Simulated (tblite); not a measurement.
**Si2F6: geometry relaxation**

The run: geometry relaxation of Si2F6, SMILES F[Si](F)(F)[Si](F)(F)F. Method and program: GFN2-xTB geometry optimisation, gas phase (tblite 0.8.0).

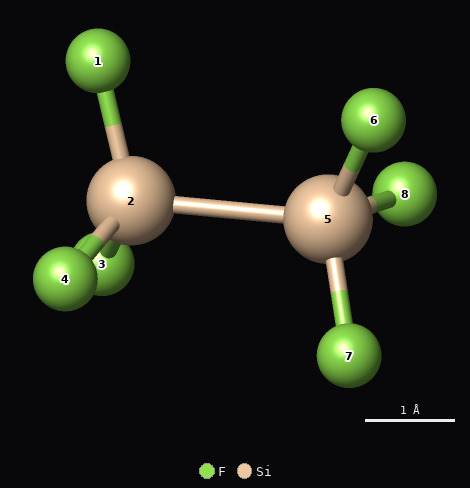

Figure 1. The input geometry (ball-and-stick view, seen at a tilt; atoms are numbered from 1 in the order of the input).

**Input**
```
{"job": {"xc": "GFN2-xTB", "basis": "xTB", "kind": "relax"}, "charge": 0, "multiplicity": 1}
F     -1.479500     1.405900    -1.043700
Si    -1.145600     0.095700    -0.124600
F     -1.678100    -1.372600    -0.730600
F     -1.738200     0.296900     1.445500
Si     1.109600    -0.065500     0.061800
F      1.788600     1.466900     0.125500
F      1.392700    -0.918600     1.447700
F      1.786600    -0.871200    -1.279800
```

The first line tells a small driver script what to run in tblite; the rest is the geometry in Å.

Machine: 1 CPU thread, shared host.

Launched with:
```bash
OMP_NUM_THREADS=1 python <driver script> task.json out
```

**What the program printed**
```
step      E/eV     max force
  0    -876.01907    2.839
  1    -876.46818    1.999
  2    -876.76241    2.847
  3    -876.90209    0.522
  4    -876.93080    0.456
  5    -876.95899    0.587
  6    -876.99386    0.783
  7    -877.04573    0.680
  8    -877.06598    0.380
  9    -877.07199    0.121
 10    -877.07276    0.065
 11    -877.07309    0.073
 12    -877.07378    0.077
 13    -877.07426    0.053
 14    -877.07451    0.040
 15    -877.07464    0.043
 16    -877.07483    0.061
 17    -877.07515    0.073
 18    -877.07549    0.056
 19    -877.07566    0.023
 20    -877.07570    0.016
 21    -877.07571    0.014
 22    -877.07574    0.016
 23    -877.07579    0.020
 24    -877.07585    0.018
 25    -877.07588    0.012
 26    -877.07589    0.009
 27    -877.07590    0.010
 28    -877.07591    0.011
 29    -877.07593    0.012
 30    -877.07595    0.008
 31    -877.07596    0.005
 32    -877.07596    0.005
 33    -877.07597    0.005
 34    -877.07597    0.007
 35    -877.07599    0.009
 36    -877.07600    0.010
 37    -877.07602    0.013
 38    -877.07603    0.014
 39    -877.07604    0.014
 40    -877.07607    0.013
 41    -877.07613    0.026
 42    -877.07631    0.051
 43    -877.07663    0.147
 44    -877.07709    0.094
 45    -877.07706    0.154
 46    -877.07777    0.068
 47    -877.07802    0.007
 48    -877.07809    0.040
 49    -877.07814    0.025
 50    -877.07824    0.014
 51    -877.07840    0.015
 52    -877.07843    0.037
 53    -877.07849    0.007
 54    -877.07851    0.008
 55    -877.07852    0.010
 56    -877.07852    0.005
 57    -877.07853    0.002
```

**Trajectory as extended XYZ (Å, eV, eV/Å), 12 frames, from step=0 to step=57**
```
8
Properties=species:S:1:pos:R:3:forces:R:3 step=0 energy=-876.01907
F    -1.4795    1.4059   -1.0437   -0.1990  -1.4870   0.9810
Si   -1.1456    0.0957   -0.1246   -0.3220  -0.5400   0.7410
F    -1.6781   -1.3726   -0.7306    0.2610   2.3040   0.8430
F    -1.7382    0.2969    1.4455    0.4520  -0.2720  -2.6150
Si    1.1096   -0.0655    0.0618    1.0920  -0.0510  -0.5500
F     1.7886    1.4669    0.1255   -0.6340  -2.3850  -0.0230
F     1.3927   -0.9186    1.4477    0.1630   1.0740  -1.7360
F     1.7866   -0.8712   -1.2798   -0.8130   1.3560   2.3580
8
Properties=species:S:1:pos:R:3:forces:R:3 step=5 energy=-876.95899
F    -1.5231    1.3129   -0.9871   -0.3500   0.0410  -0.1070
Si   -1.0880    0.0812   -0.1027   -0.5300  -0.0140   0.0100
F    -1.7030   -1.2498   -0.6927   -0.3200   0.0640  -0.0660
F    -1.7525    0.2864    1.3161   -0.2780   0.0280  -0.0270
Si    1.0924   -0.0652    0.0436    0.5770  -0.0290   0.1040
F     1.7901    1.3489    0.1298    0.2700   0.0060   0.0570
F     1.4425   -0.8655    1.3609    0.3890  -0.0350   0.0510
F     1.7778   -0.8112   -1.1661    0.2420  -0.0620  -0.0210
8
Properties=species:S:1:pos:R:3:forces:R:3 step=10 energy=-877.07276
F    -1.6372    1.2826   -0.9921    0.0280  -0.0040  -0.0330
Si   -1.1077    0.0845   -0.1039   -0.0310  -0.0010   0.0100
F    -1.8108   -1.2003   -0.7042    0.0140  -0.0090  -0.0370
F    -1.8472    0.2935    1.2799    0.0170   0.0140   0.0340
Si    1.1299   -0.0699    0.0585   -0.0530   0.0030   0.0070
F     1.8782    1.3222    0.1491   -0.0040  -0.0260   0.0150
F     1.5797   -0.8622    1.3533    0.0600   0.0120  -0.0220
F     1.8513   -0.8128   -1.1390   -0.0310   0.0100   0.0270
8
Properties=species:S:1:pos:R:3:forces:R:3 step=15 energy=-877.07464
F    -1.6321    1.2801   -1.0007    0.0040  -0.0100  -0.0050
Si   -1.1160    0.0841   -0.1017    0.0140  -0.0030   0.0010
F    -1.8093   -1.2005   -0.7138   -0.0050   0.0110  -0.0020
F    -1.8452    0.2974    1.2870   -0.0080   0.0040  -0.0110
Si    1.1201   -0.0696    0.0627    0.0340  -0.0040   0.0170
F     1.8776    1.3171    0.1538   -0.0200   0.0220   0.0070
F     1.5981   -0.8595    1.3484    0.0150  -0.0100   0.0160
F     1.8430   -0.8114   -1.1339   -0.0350  -0.0090  -0.0230
8
Properties=species:S:1:pos:R:3:forces:R:3 step=20 energy=-877.07570
F    -1.6257    1.2731   -1.0077    0.0100   0.0100   0.0010
Si   -1.1125    0.0827   -0.0997   -0.0040   0.0000  -0.0030
F    -1.8098   -1.1953   -0.7206    0.0010  -0.0100   0.0130
F    -1.8470    0.3016    1.2854   -0.0110   0.0000  -0.0060
Si    1.1228   -0.0715    0.0721   -0.0020  -0.0010   0.0000
F     1.8685    1.3220    0.1604   -0.0010  -0.0030   0.0010
F     1.6185   -0.8617    1.3509    0.0060  -0.0010  -0.0030
F     1.8215   -0.8132   -1.1390    0.0010   0.0050  -0.0020
8
Properties=species:S:1:pos:R:3:forces:R:3 step=25 energy=-877.07588
F    -1.6193    1.2768   -1.0080    0.0040  -0.0110   0.0000
Si   -1.1134    0.0826   -0.1005    0.0070  -0.0020   0.0090
F    -1.8096   -1.1995   -0.7147    0.0010   0.0060   0.0000
F    -1.8533    0.3024    1.2814   -0.0070   0.0050   0.0000
Si    1.1222   -0.0726    0.0733   -0.0050   0.0000  -0.0040
F     1.8667    1.3214    0.1618    0.0000   0.0010   0.0020
F     1.6243   -0.8626    1.3497   -0.0030  -0.0020  -0.0050
F     1.8187   -0.8108   -1.1413    0.0020   0.0020  -0.0010
8
Properties=species:S:1:pos:R:3:forces:R:3 step=31 energy=-877.07596
F    -1.6140    1.2737   -1.0094   -0.0020   0.0000  -0.0040
Si   -1.1132    0.0815   -0.0967   -0.0020   0.0010  -0.0020
F    -1.8093   -1.1997   -0.7126   -0.0010  -0.0030   0.0030
F    -1.8600    0.3059    1.2807    0.0030   0.0020   0.0010
Si    1.1224   -0.0726    0.0728    0.0010   0.0000   0.0030
F     1.8658    1.3219    0.1636    0.0000   0.0000   0.0000
F     1.6265   -0.8647    1.3470    0.0000  -0.0050   0.0010
F     1.8181   -0.8084   -1.1437    0.0010   0.0050   0.0000
8
Properties=species:S:1:pos:R:3:forces:R:3 step=36 energy=-877.07600
F    -1.6132    1.2724   -1.0126   -0.0030  -0.0080   0.0010
Si   -1.1138    0.0818   -0.0967    0.0090  -0.0010   0.0010
F    -1.8092   -1.2018   -0.7086   -0.0010   0.0040   0.0020
F    -1.8600    0.3091    1.2806    0.0030   0.0030  -0.0050
Si    1.1222   -0.0727    0.0740   -0.0060  -0.0010  -0.0050
F     1.8657    1.3218    0.1644    0.0000   0.0000   0.0100
F     1.6255   -0.8697    1.3457   -0.0010   0.0030  -0.0050
F     1.8191   -0.8032   -1.1450   -0.0010  -0.0020  -0.0010
8
Properties=species:S:1:pos:R:3:forces:R:3 step=41 energy=-877.07613
F    -1.6120    1.2604   -1.0238   -0.0010   0.0170  -0.0070
Si   -1.1123    0.0812   -0.0942   -0.0240   0.0010  -0.0100
F    -1.8110   -1.2039   -0.6982    0.0000  -0.0180   0.0050
F    -1.8615    0.3235    1.2786    0.0050   0.0020   0.0080
Si    1.1222   -0.0727    0.0754    0.0190   0.0030  -0.0020
F     1.8642    1.3217    0.1771   -0.0010  -0.0010   0.0120
F     1.6281   -0.8819    1.3380    0.0000   0.0020   0.0020
F     1.8185   -0.7907   -1.1511    0.0030  -0.0060  -0.0070
8
Properties=species:S:1:pos:R:3:forces:R:3 step=46 energy=-877.07777
F    -1.6156    1.1832   -1.1185   -0.0110   0.0160  -0.0220
Si   -1.1142    0.0824   -0.0989    0.0630  -0.0080   0.0070
F    -1.8210   -1.2494   -0.5783   -0.0160  -0.0190  -0.0090
F    -1.8440    0.4459    1.2567   -0.0190   0.0090   0.0280
Si    1.1222   -0.0718    0.0727   -0.0600  -0.0290  -0.0110
F     1.8547    1.3100    0.3054    0.0260   0.0550   0.0090
F     1.6215   -0.9825    1.2662    0.0070  -0.0170   0.0210
F     1.8327   -0.6801   -1.2035    0.0100  -0.0070  -0.0230
8
Properties=species:S:1:pos:R:3:forces:R:3 step=51 energy=-877.07840
F    -1.6146    1.1326   -1.1716    0.0040  -0.0130   0.0070
Si   -1.1134    0.0822   -0.0983    0.0040   0.0110   0.0030
F    -1.8275   -1.2696   -0.5080   -0.0040   0.0010  -0.0030
F    -1.8396    0.5168    1.2395    0.0020  -0.0010  -0.0050
Si    1.1222   -0.0724    0.0728   -0.0020   0.0030   0.0010
F     1.8485    1.3008    0.3771   -0.0020  -0.0050   0.0000
F     1.6214   -1.0407    1.2214   -0.0010   0.0030  -0.0040
F     1.8391   -0.6121   -1.2311    0.0000   0.0010   0.0010
8
Properties=species:S:1:pos:R:3:forces:R:3 step=57 energy=-877.07853
F    -1.6139    1.0922   -1.2086    0.0010   0.0010   0.0000
Si   -1.1132    0.0824   -0.0974    0.0010  -0.0020   0.0000
F    -1.8327   -1.2809   -0.4569   -0.0020   0.0000   0.0000
F    -1.8354    0.5679    1.2247    0.0010   0.0000   0.0000
Si    1.1222   -0.0724    0.0730   -0.0010   0.0010   0.0000
F     1.8437    1.2906    0.4295    0.0010   0.0010   0.0000
F     1.6220   -1.0808    1.1859    0.0000   0.0000   0.0000
F     1.8434   -0.5615   -1.2484    0.0000   0.0000   0.0000
```

**Results in brief**

| quantity | value |
| --- | --- |
| outcome | converged |
| total energy | −877.0785 eV |
| peak memory | 0.17 GiB |

Timing: the GFN2-xTB geometry optimisation behind this (8 atoms in its input) took 0.26 s of wall time on one thread of Intel Xeon Platinum 8581C. The machine was shared, so the time is rough.
